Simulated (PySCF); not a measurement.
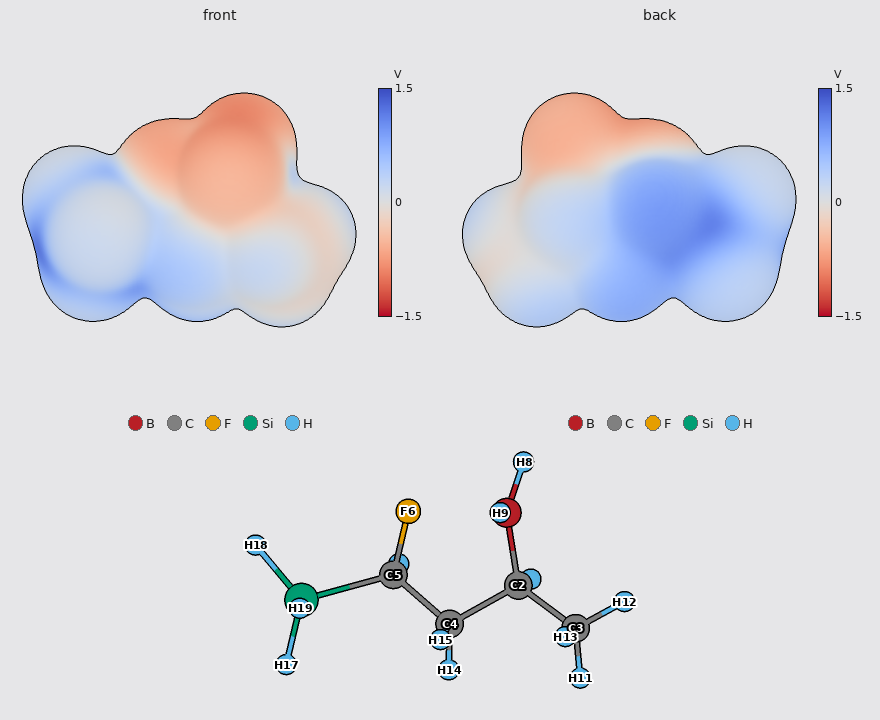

C4H12BFSi. The electrostatic potential painted on the density surface at 0.001 e/bohr³, seen from the front and from behind; red is negative and blue positive. The bare structure is drawn below in the same view.

Geometry: GFN2-xTB.

The calculation used PBE0/pcSseg-1, SCF density, gas phase, non-relativistic (PySCF).

```xyz
19

B    -1.0006    1.5941   -0.0571
C    -1.2595    0.0509    0.3116
C    -2.4274   -0.5662   -0.4592
C     0.0451   -0.6945   -0.0077
C     1.1904    0.0896    0.6111
F     0.9290    1.4496    0.3199
Si    2.9427   -0.3201   -0.0538
H    -1.2709    2.4323    0.7153
H    -0.9130    1.8794   -1.1915
H    -1.4635   -0.0811    1.3810
H    -2.5393   -1.6233   -0.2179
H    -3.3537   -0.0558   -0.2061
H    -2.2698   -0.4713   -1.5314
H     0.0476   -1.7140    0.3838
H     0.1761   -0.7418   -1.0915
H     1.1306    0.0358    1.7045
H     3.2115   -1.7152    0.2923
H     3.8932    0.5834    0.5896
H     2.9217   -0.1226   -1.5003
```

Question: Describe the electrostatic potential map.

Answer: The most negative region (about −0.8 V, or −18 kcal/mol for a unit charge) lies over H9, the most positive (about +1.1 V, or +25 kcal/mol for a unit charge) over Si7.

Time and hardware: the PBE0/pcSseg-1 NMR shielding run behind this (19 atoms in its input) took 31 s of wall time on one thread of Arm Neoverse V2, with a peak memory of 0.84 GiB. The host was shared with other jobs.
